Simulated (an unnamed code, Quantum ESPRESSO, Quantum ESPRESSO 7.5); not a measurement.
# Ti2NCl2 MXene, 1 layer: response to a perpendicular field

How does Ti2NCl2 MXene, 1 layer respond to a gate-like field without added charge?

Main program and level: Quantum ESPRESSO 7.5; plane-wave DFT, vdW-DF-cx, GBRV ultrasoft pseudopotentials made under PBE (geometry and cross-check by the unnamed code with PAW datasets; geometry under PBE).

### Step 1. The starting structure

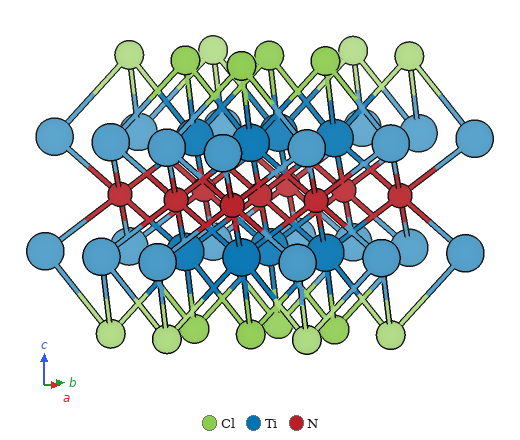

The cell as given, from the side, with the c axis up (chlorine green, titanium blue, nitrogen red). 2×2×1 cells are drawn. Some periodic images of atoms are drawn too.

The cell holds 5 atoms: 2 Cl, 2 Ti and 1 N. Cell: a = 3.029 Å, b = 3.029 Å, c = 22.851 Å, α = 90.0°, β = 90.0°, γ = 120.0°. It derives from Ti2NCl2. Vacuum lies along c.

This run has no spin polarisation although its electron count is odd. A spin-polarised state was not tried and may lie lower.

### Step 2. Relaxation with the unnamed code

A relaxation in the unnamed code fixes the structure of this slab for the runs on it.

input.yaml reads:

```yaml
crystal:
  lattice:
    - [3.02874, 0.0, 0.0]
    - [-1.51437, 2.6229657815, 0.0]
    - [0.0, 0.0, 22.850666233]
  atoms:
    - { symbol: Cl, position: [0.3333333333, 0.6666666667, 0.3719804015] }
    - { symbol: Ti, position: [0.6666666667, 0.3333333333, 0.4477013012] }
    - { symbol: "N", position: [0.0, 0.0, 0.5] }
    - { symbol: Ti, position: [0.3333333333, 0.6666666667, 0.5522986988] }
    - { symbol: Cl, position: [0.6666666667, 0.3333333333, 0.6280195985] }
kpoints:
  mp_grid: { grid: [12, 12, 1] }
hamiltonian:
  xc: pbe
scf:
  occupations: { method: fermi_dirac, width: 0.05 }
  convergence: { dr2_threshold: 1.0e-08 }
efield:
  axis: 3
  dipole_correction: true
  ramp_position: 0.97
  ramp_width: 0.04
relax:
  f_tol: 0.01
  cell: { fix: [c, alpha, beta] }
output:
  write_potential: true
  write_density: true
  volumetric_format: npy
```

Started as:

```console
dft run input.yaml --threads 4 --pin off --max-ram 8192MiB --backend cpu --events-out ev --progress --plain --runs-dir out
```

Numbers of over 12 decimals in the logs are rounded to 6 here.

Log:

```text
Warning: relax.cell: scf.convergence.dr2_threshold = 1e-8 eV is looser than the 5e-10 eV advised for a relaxation that steers and ends on the stress (1e-10 eV for each atom of the cell: 5). What an SCF threshold leaves in a stress goes as its square root, and in the free energy as the threshold itself, and one threshold admits the most on a small cell: [figures from the program's tests cut] Set scf.convergence.dr2_threshold to 5e-10 eV or tighter. The threshold is an SCF's pass mark: one that does not reach it within its budget of iterations ends unconverged, or closes short of it on a stop that the run arms, and scf.convergence.dr2_threshold's page says what that costs each kind of run
Engine: dft, aarch64-unknown-linux-gnu
Pseudopotentials: kind: paw
Pseudopotential: Cl, paw, valence charge 7, recommended cutoff 420 eV (normal), Cl.paw
Pseudopotential: Ti, paw, valence charge 12, recommended cutoff 420 eV (normal), Ti.paw
Pseudopotential: N, paw, valence charge 5, recommended cutoff 420 eV (normal), N.paw
Functional definition: PBE
  parameter kappa = 0.804
  parameter beta = 0.066725
  exchange = pbe_x(kappa = kappa, mu = beta*pi^2/3)
  correlation = pbe_c(beta = beta)
Crystal: 5 atoms, lattice volume = 181.532 Å³
Basis set: ecut = 420 eV, 3509 PW (Γ), exchange–correlation on 48×48×320 points (8 copies of the dense FFT grid, shifted against one another)
Bands: 27, of which v1, the nominal top of the filled ones, is band 22 counted from 1 (21 counted from 0)
Symmetry: 6 space group operations
k-points: 19 of 144 (time reversal used)
Non-local potential: Cl, projectors of the file, l = 0: 2, l = 1: 2, l = 2: 2
Non-local potential: Ti, projectors of the file, l = 0: 3, l = 1: 2, l = 2: 3, l = 3: 1
Non-local potential: N, projectors of the file, l = 0: 2, l = 1: 2, l = 2: 1
PAW form: soft (Blöchl's): semilocal exchange-correlation on the pseudo side does not see the compensation charge
PAW one-centre angular grid: Cl, 110 points (default); XC on 64 Gauss nodes
PAW one-centre angular grid: Ti, 590 points (default); XC on 64 Gauss nodes
PAW one-centre angular grid: N, 110 points (default); XC on 64 Gauss nodes
Initial density: superposition of atomic densities (neutral atoms: chi_scale 0, normalization atom), corrected by the library's trained network
Initial wavefunctions: pseudopotential atomic-orbital guess
Functional: x = pbe(κ = 0.804, μ = 0.219515), c = pbe(β = 0.066725)
SCF iter   1: F=—  HF=-7549.971202 eV  |F-HF|=—  |Δ(HF+E_count)|=         —  Δρ=3.94e-3  dr2=2.22e-1  ethr=1.77e-3  p=0.000 e·Å  D=1.09e-4 V/Å  ΔV_dip=-0.00 eV  dr2_dipole=5.82e-7  V_vac-E_F(+/−)=4.81/4.81 eV  ⟨swp⟩=8.2  Hψ=2672  notcnv=0
efield: sawtooth ramp at fractional position 0.9700 (set: `efield.ramp_position`, or a place that a band, a saddle search or an elastic batch's reference lends), width 0.0400; the density the first Hamiltonian is built on has a dipole p = 0.000 e·Å; the dipole correction subtracts the counter field D = 1.09e-4 V/Å, which shifts the + side's vacuum level by -0.00 eV against the − side's; the planar-averaged density in the ramp window peaks in size at 1.8e-5 e/Å³
preconditioner: auto → LDOS  [metal: Δε(μ)=0.052 eV  Ē_g=8.764 eV  σ=0.050 eV  W_gap=0.24  n_scr=14 (ndim 8)  ℏωp=14.3 eV  f_vac=0.604  D(μ)=1.94/eV (n_scr^D=10)  β→1.0]
SCF iter   2: F=—  HF=-7549.963723 eV  |F-HF|=—  |Δ(HF+E_count)|=   7.48e-3  Δρ=5.34e-3  dr2=1.39e-1  ethr=5.17e-4  p=-0.000 e·Å  D=-5.59e-5 V/Å  ΔV_dip=0.00 eV  dr2_dipole=3.35e-7  V_vac-E_F(+/−)=3.60/3.60 eV  ⟨swp⟩=2.8  Hψ=977  notcnv=0  defer=1
SCF iter   3: F=—  HF=-7549.938201 eV  |F-HF|=—  |Δ(HF+E_count)|=   2.55e-2  Δρ=7.85e-4  dr2=1.48e-3  ethr=3.22e-4  p=0.000 e·Å  D=1.21e-5 V/Å  ΔV_dip=-0.00 eV  dr2_dipole=7.44e-10  V_vac-E_F(+/−)=3.91/3.91 eV  ⟨swp⟩=2.0  Hψ=815  notcnv=0  defer=1
SCF iter   4: F=—  HF=-7549.938065 eV  |F-HF|=—  |Δ(HF+E_count)|=   1.35e-4  Δρ=4.41e-4  dr2=3.94e-4  ethr=3.45e-6  p=0.000 e·Å  D=9.21e-6 V/Å  ΔV_dip=-0.00 eV  dr2_dipole=5.98e-9  V_vac-E_F(+/−)=3.92/3.92 eV  ⟨swp⟩=3.2  Hψ=978  notcnv=0  defer=1
SCF iter   5: F=—  HF=-7549.938040 eV  |F-HF|=—  |Δ(HF+E_count)|=   2.53e-5  Δρ=1.18e-4  dr2=2.65e-5  ethr=9.16e-7  p=0.000 e·Å  D=4.84e-6 V/Å  ΔV_dip=-0.00 eV  dr2_dipole=7.14e-10  V_vac-E_F(+/−)=3.90/3.90 eV  ⟨swp⟩=2.0  Hψ=723  notcnv=0  defer=1
SCF iter   6: F=—  HF=-7549.938062 eV  |F-HF|=—  |Δ(HF+E_count)|=   2.22e-5  Δρ=2.55e-5  dr2=5.64e-7  ethr=6.17e-8  p=0.000 e·Å  D=2.72e-6 V/Å  ΔV_dip=-0.00 eV  dr2_dipole=2.22e-11  V_vac-E_F(+/−)=3.90/3.90 eV  ⟨swp⟩=2.2  Hψ=769  notcnv=0  defer=1
SCF iter   7: F=—  HF=-7549.938102 eV  |F-HF|=—  |Δ(HF+E_count)|=   4.02e-5  Δρ=5.43e-6  dr2=3.31e-8  ethr=1.31e-9  p=0.000 e·Å  D=2.13e-6 V/Å  ΔV_dip=-0.00 eV  dr2_dipole=2.15e-12  V_vac-E_F(+/−)=3.90/3.90 eV  ⟨swp⟩=2.3  Hψ=927  notcnv=0  defer=1
SCF iter   8: F=-7549.938103 eV  HF=-7549.938103 eV  |F-HF|=1.03e-8  |Δ(HF+E_count)|=   2.03e-7  Δρ=1.09e-6  dr2=1.51e-9  ethr=2.33e-11  p=0.000 e·Å  D=1.91e-6 V/Å  ΔV_dip=-0.00 eV  dr2_dipole=1.57e-12  V_vac-E_F(+/−)=3.90/3.90 eV  ⟨swp⟩=10.1  Hψ=3793  notcnv=0
SCF 1 converged in 8 iterations: F = -7549.938103 eV  dr2 = 1.51e-9
  greatest PAW one-centre occupation: 0.999 electrons in one spin orbital (limit 2), on the Ti atom at site 1 (counted from 0), in its partial waves of l = 0
relax step   1: F+E_penalty+E_count = -7549.93810260 eV  Δ(F+E_penalty+E_count) = +0.000e0 eV  max|allowed force component| = 1.615e0 eV/Å  Δτ_max = 0.0000 Å  P = +2.549 GPa  Ω = 181.532 Å³  fix = [c, alpha, beta]  reactions: c -2.956 GPa  (8 SCF iters, accepted)
Crystal: 5 atoms, lattice volume = 199.925 Å³
Basis set: ecut = 420 eV, 3941 PW (Γ), exchange–correlation on 48×48×320 points (8 copies of the dense FFT grid, shifted against one another)
Initial density: handed on by an earlier stage of this run
Initial wavefunctions: those handed on with the density
iter 1 solved again at ethr=2.34e-4 eV; its pass at ethr=3.10e-3 eV (dr2=1.01e-1 eV) is discarded
SCF iter   1: F=—  HF=-7550.545809 eV  |F-HF|=—  |Δ(HF+E_count)|=         —  Δρ=9.57e-3  dr2=1.02e-1  ethr=2.34e-4  p=-0.000 e·Å  D=-3.63e-6 V/Å  ΔV_dip=0.00 eV  dr2_dipole=3.87e-10  V_vac-E_F(+/−)=3.87/3.87 eV  ⟨swp⟩=1.9  Hψ=3952  notcnv=0
[...]
relax step   3: F+E_penalty+E_count = -7550.57259374 eV  Δ(F+E_penalty+E_count) = -3.321e-2 eV  max|allowed force component| = 3.028e-1 eV/Å  Δτ_max = 0.0647 Å  P = +0.271 GPa  Ω = 207.092 Å³  energy of the carried Pulay correction = -8.015e-3 eV  fix = [c, alpha, beta]  reactions: c +0.654 GPa  (8 SCF iters, accepted)
[...]
relax step   4: F+E_penalty+E_count = -7550.57504754 eV  Δ(F+E_penalty+E_count) = -2.454e-3 eV  max|allowed force component| = 1.297e-1 eV/Å  Δτ_max = 0.0358 Å  P = -0.539 GPa  Ω = 207.569 Å³  energy of the carried Pulay correction = -8.155e-3 eV  fix = [c, alpha, beta]  reactions: c -0.615 GPa  (7 SCF iters, accepted)
[...]
relax step   5: F+E_penalty+E_count = -7550.57932676 eV  Δ(F+E_penalty+E_count) = -4.279e-3 eV  max|allowed force component| = 1.134e-2 eV/Å  Δτ_max = 0.0128 Å  P = -0.028 GPa  Ω = 206.382 Å³  energy of the carried Pulay correction = -7.807e-3 eV  fix = [c, alpha, beta]  reactions: c -0.059 GPa  (7 SCF iters, accepted)
[...]
relax step   6: F+E_penalty+E_count = -7550.57934735 eV  Δ(F+E_penalty+E_count) = -2.059e-5 eV  max|allowed force component| = 4.485e-3 eV/Å  Δτ_max = 0.0006 Å  P = -0.020 GPa  Ω = 206.329 Å³  energy of the carried Pulay correction = -7.792e-3 eV  fix = [c, alpha, beta]  reactions: c -0.061 GPa  (4 SCF iters, accepted)
[...]
relax step   7: F+E_penalty+E_count = -7550.59709001 eV  Δ(F+E_penalty+E_count) = -1.774e-2 eV  max|allowed force component| = 4.000e-3 eV/Å  Δτ_max = 0.0000 Å  P = +0.105 GPa  Ω = 206.329 Å³  fix = [c, alpha, beta]  reactions: c -0.008 GPa  stress off target by 1.62e-1 GPa on what of the cell is left free  SCF on the basis re-selected at this cell (its energy is not comparable with the rows above)  (6 SCF iters)
[...]
relax step   8: F+E_penalty+E_count = -7550.59724546 eV  Δ(F+E_penalty+E_count) = -1.555e-4 eV  max|allowed force component| = 5.472e-4 eV/Å  Δτ_max = 0.0029 Å  P = +0.005 GPa  Ω = 206.970 Å³  energy of the carried Pulay correction = -1.901e-4 eV  fix = [c, alpha, beta]  reactions: c -0.002 GPa  (5 SCF iters, accepted)
iter 1 solved again at ethr=2.05e-6 eV; its pass at ethr=3.10e-3 eV (dr2=8.82e-4 eV) is discarded
SCF iter   1: F=—  HF=-7550.597193 eV  |F-HF|=—  |Δ(HF+E_count)|=         —  Δρ=3.23e-5  dr2=1.07e-7  ethr=2.05e-6  p=-0.000 e·Å  D=-8.96e-7 V/Å  ΔV_dip=0.00 eV  dr2_dipole=4.58e-13  V_vac-E_F(+/−)=4.34/4.34 eV  ⟨swp⟩=3.6  Hψ=3970  notcnv=0
efield: sawtooth ramp at fractional position 0.9700 (set: `efield.ramp_position`, or a place that a band, a saddle search or an elastic batch's reference lends), width 0.0400; the density the first Hamiltonian is built on has a dipole p = -0.000 e·Å; the dipole correction subtracts the counter field D = -8.96e-7 V/Å, which shifts the + side's vacuum level by +0.00 eV against the − side's; the planar-averaged density in the ramp window peaks in size at 2.6e-6 e/Å³
eigensolver tolerance schedule: the retry pair's looser diagonalisation over-reported the residual by 8223.39 of it (diagonalisation noise at an unbounded share of the residual, at the tolerance the schedule requests for it); recorded, not acted on — ethr = c·dr2/N_el stays at c = 1.0e-1
preconditioner: auto → LDOS  [metal: Δε(μ)=0.016 eV  Ē_g=8.725 eV  σ=0.050 eV  W_gap=0.08  n_scr=14 (ndim 8)  ℏωp=13.4 eV  f_vac=0.626  D(μ)=2.31/eV (n_scr^D=10)  β→1.0]
SCF iter   2: F=—  HF=-7550.597437 eV  |F-HF|=—  |Δ(HF+E_count)|=   2.45e-4  Δρ=7.98e-6  dr2=1.76e-7  ethr=2.49e-10  p=-0.000 e·Å  D=-4.77e-7 V/Å  ΔV_dip=0.00 eV  dr2_dipole=1.07e-12  V_vac-E_F(+/−)=4.34/4.34 eV  ⟨swp⟩=4.1  Hψ=1568  notcnv=0
SCF iter   3: F=-7550.597437 eV  HF=-7550.597437 eV  |F-HF|=2.52e-9  |Δ(HF+E_count)|=   2.82e-8  Δρ=1.61e-6  dr2=4.11e-9  ethr=2.33e-11  p=-0.000 e·Å  D=-8.59e-7 V/Å  ΔV_dip=0.00 eV  dr2_dipole=9.36e-16  V_vac-E_F(+/−)=4.34/4.34 eV  ⟨swp⟩=11.3  Hψ=4629  notcnv=0
SCF 9 converged in 3 iterations: F = -7550.597437 eV  dr2 = 4.11e-9
relax step   9: F+E_penalty+E_count = -7550.59743715 eV  Δ(F+E_penalty+E_count) = -1.917e-4 eV  max|allowed force component| = 5.612e-4 eV/Å  Δτ_max = 0.0000 Å  P = +0.004 GPa  Ω = 206.970 Å³  fix = [c, alpha, beta]  reactions: c -0.003 GPa  stress off target by 8.11e-3 GPa on what of the cell is left free  SCF on the basis re-selected at this cell (its energy is not comparable with the rows above)  (3 SCF iters)
basis re-selected at this cell: Δ(F+E_penalty+E_count) = -1.917e-4 eV, ΔP = -0.000 GPa vs the last step (what re-selecting the basis moved, of the pressure what is left beyond the Pulay correction that the steps carried, after the strain that the cell walked since its last selection, with what the two solves' SCF thresholds leave and, on support functions, any second-order correction that the steps lacked; it is no m [...]
SCF converged after 3 iterations
Free energy (F): -7550.597437 eV
Harris-Foulkes:  -7550.597437 eV  (|F-HF|=2.52e-9)
Internal energy: -7550.579817 eV  (E = F + TS)
E sigma→0 (E₀):  -7550.588627 eV
Entropy (-TS):   -0.017620 eV (-3.524 meV/atom)
Fermi energy:    1.312936 eV
Dipole field:    D = -0.000001 V/Å  (p = -0.000001 e·Å, saw-weighted, corrected)
Work function:   Φ+ = 4.3400 eV   Φ− = 4.3400 eV
Levels:          The Fermi level and band energies are counted from a zero that moves with the ramp; work functions are not
--- Per-component energies (eV) ---
  E_band       = -777.645142
  E_kinetic    = 1002.755487
  E_local      = -39860.557094  (includes V_loc(G=0)·N_el)
  E_nonlocal   = 117.585763
  E_hartree    = 19442.530531
  E_xc         = -472.351799
  E_vxc        = -568.677166  (∫ρ·V_xc dr)
  E_paw        = -3540.599499  (= ΣΔE_a)
  E_vpaw       = -353.807986  (= ΣTr[D̂ρ^β])
  E_aug_tail   = 0.000462  (compensation charges beyond the density's cutoff)
  E_efield     = 0.000000  (sawtooth field / dipole correction)
  E_vefield    = 0.000008  (∫n·V_field dr)
  E_ewald      = 15760.056332
  E_smearing   = -0.017620  (= −TS)
  E_closure    = 0.000000  (closes the sum)
  Σ components = -7550.597437   (vs F -7550.597437, Δ=0.00e0)
--- Forces (eV/Å), atoms counted from 1 ---
  atom   1  Cl     0.00000000     0.00000000     0.00046675
  atom   2  Ti    -0.00000000    -0.00000000     0.00056117
  atom   3  N     -0.00000000    -0.00000000    -0.00000035
  atom   4  Ti     0.00000000     0.00000000    -0.00056070
  atom   5  Cl    -0.00000000    -0.00000000    -0.00046690
  max |Σ_I F_I| component: 3.12e-8 eV/Å
--- Stress (GPa, compression-positive) ---
        0.008108       0.000000      -0.000000
        0.000000       0.008108       0.000000
       -0.000000       0.000000      -0.003004
  P = ⅓ Tr σ = 0.0044 GPa (0.044 kbar)
--- Band table (eV; the first three rows and the last of 19) ---
  k-point 0: bands = [... 18 lower, -1.6359, -1.6359, 0.5671, 0.5671, 1.7682, 2.4805, 2.6686, 2.6686, ... 1 higher]
  k-point 1: bands = [... 18 lower, -2.0551, -1.7711, 0.4909, 0.6984, 1.7642, 2.3598, 2.6843, 2.8121, ... 1 higher]
  k-point 2: bands = [... 18 lower, -2.3930, -2.0614, 0.2078, 1.0127, 1.7526, 2.2906, 2.7235, 2.8492, ... 1 higher]
  k-point 18: bands = [... 18 lower, -3.8551, -3.1106, 1.2457, 1.2457, 1.3094, 3.0777, 3.0777, 3.1743, ... 1 higher]
--- Relaxed structure (7 steps of the walk, 7 accepted, 2 SCFs on fresh bases) ---
  F+E_penalty+E_count = -7550.59743715 eV   max|allowed force component| = 5.612e-4 eV/Å   (the final SCF, on the basis selected at the relaxed cell)
  cell:  # Å, volume = 206.9700 Å³
    - [3.233992, 7.595848227608145e-18, 0]
    - [-1.616996, 2.800719, 0]
    - [0, 0, 22.850666233]
  atoms:
    - { symbol: Cl, position: [0.333333, 0.666667, 0.381890] }
    - { symbol: Ti, position: [0.666667, 0.333333, 0.455506] }
    - { symbol: N, position: [0, 0, 0.500000] }
    - { symbol: Ti, position: [0.333333, 0.666667, 0.544494] }
    - { symbol: Cl, position: [0.666667, 0.333333, 0.618110] }
```

Wall time 28 s (4 threads of Arm Neoverse V1, shared host); peak memory 0.59 GiB; 90 s of CPU time.

The steps of the relaxation:

```
step  energy less that of the first step (eV)  largest force component (eV/Å)  pressure (GPa)  volume (Å³)
   1                                   0.0000                          1.6149            2.55       181.53
   2                                  -0.6013                          0.4085            0.77       199.92
   3                                  -0.6345                          0.3028            0.27       207.09
   4                                  -0.6369                          0.1297           -0.54       207.57
   5                                  -0.6412                          0.0113           -0.03       206.38
   6                                  -0.6412                          0.0045           -0.02       206.33
  7*                                  -0.6590                          0.0040            0.11       206.33
   8                                  -0.6591                          0.0005            0.00       206.97
  9*                                  -0.6593                          0.0006            0.00       206.97
```

Relaxation steps marked * repeat the geometry before them on a plane-wave basis chosen anew for their cell, so energy and pressure can jump there.

Forces are held to the 6 operations that the run works with; a distortion that breaks them can't arise in this run.

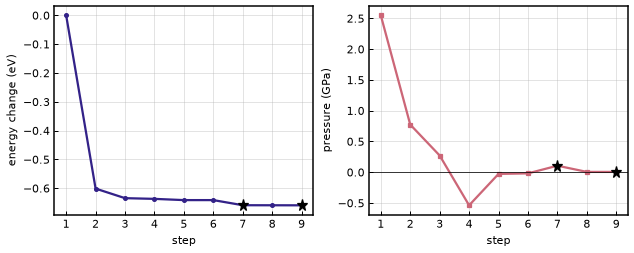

Energy and pressure along the relaxation. Stars mark steps on a basis chosen anew.

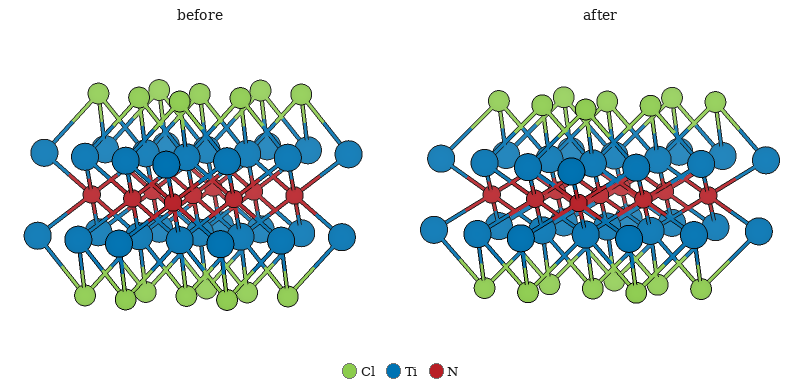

The structure before and after the relaxation, drawn at the same scale.

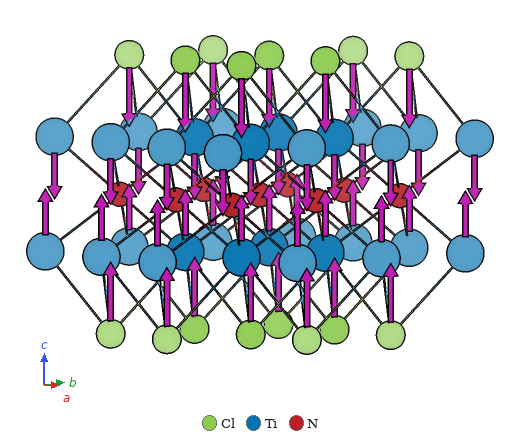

Displacements in the relaxation, exaggerated, measured against the changing cell; the longest in the cell stands for 0.23 Å. 2×2×1 cells are drawn. Some periodic images of atoms are drawn too.

```
cell as run  before  after  change
      a (Å)   3.029  3.234  +6.8 %
      b (Å)   3.029  3.234  +6.8 %
```

The atoms that moved most (Å, along periodic axes as changes of fractional coordinates times the final cell, across vacuum about the mean position):

```
atom     dx     dy      dz  length
 Cl5  0.000  0.000  -0.226   0.226
 Cl1  0.000  0.000   0.226   0.226
 Ti2  0.000  0.000   0.178   0.178
 Ti4  0.000  0.000  -0.178   0.178
```

The relaxed structure:

```xyz
5
Lattice="3.2340 0.0000 0.0000 -1.6170 2.8007 0.0000 0.0000 0.0000 22.8507" Properties=species:S:1:pos:R:3
Cl    0.0000    1.8671    8.7265
Ti    1.6170    0.9336   10.4086
N     0.0000    0.0000   11.4253
Ti    0.0000    1.8671   12.4421
Cl    1.6170    0.9336   14.1242
```

This step gave:

```
free energy                     : -7550.5974 eV
energy at zero smearing         : -7550.5886 eV
smearing term TS                : 0.01762 eV
Fermi energy                    : 1.313 eV
symmetry operations             : 6
work function of the upper face : 4.340 eV
work function of the lower face : 4.340 eV
dipole along the normal         : -9.36e-7 e·Å
```

[end of part 1 of 7]

[Logs are printed without paths, hosts, clocks, repeated set-up lines and the standing remarks that a program may print on its own settings, such as how far it seeks lower states.]

[Hosts, paths, dates, database ids (printed as entryN), source tags and the programs' standing remarks are cut or masked in the printed files.]

[Maps of the electrostatic potential energy from the unnamed code leave out the sawtooth potential of an applied field or a dipole correction, so their vacuum need not be flat; planar profiles and work functions include it.]
